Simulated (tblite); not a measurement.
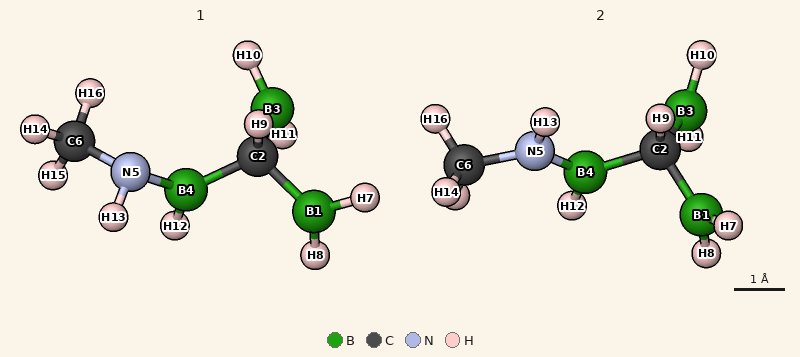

Two geometries of C2H10B3N, drawn at one scale. One is the start of a relaxation, the other its converged end. The picture is a ball-and-stick view, seen at a tilt.

All numbers below come from GFN2-xTB geometry optimisation, gas phase (tblite). 

Which one is relaxed?

Structure 2 is the relaxed one. The energy falls by 1.563 eV in 142 geometry steps. The largest move after the best rigid fit is that of H13, 2.01 Å. By element the largest moves are H 2.01 Å, N 0.62 Å, C 0.54 Å, B 0.45 Å. Among the contacts that change: B4–N5 1.536 → 1.381 Å, C2–B3 1.607 → 1.556 Å, N5–H13 1.047 → 1.011 Å, B1–C2 1.587 → 1.556 Å. Bond angles that change, for instance: B4–N5–C6 110.3° → 127.8°, B4–N5–H13 106.5° → 120.4°, B3–C2–H9 107.5° → 112.4°. Cost: 0.49 s on 1 thread of Intel(R) Xeon(R) 6975P-C, on a shared host.
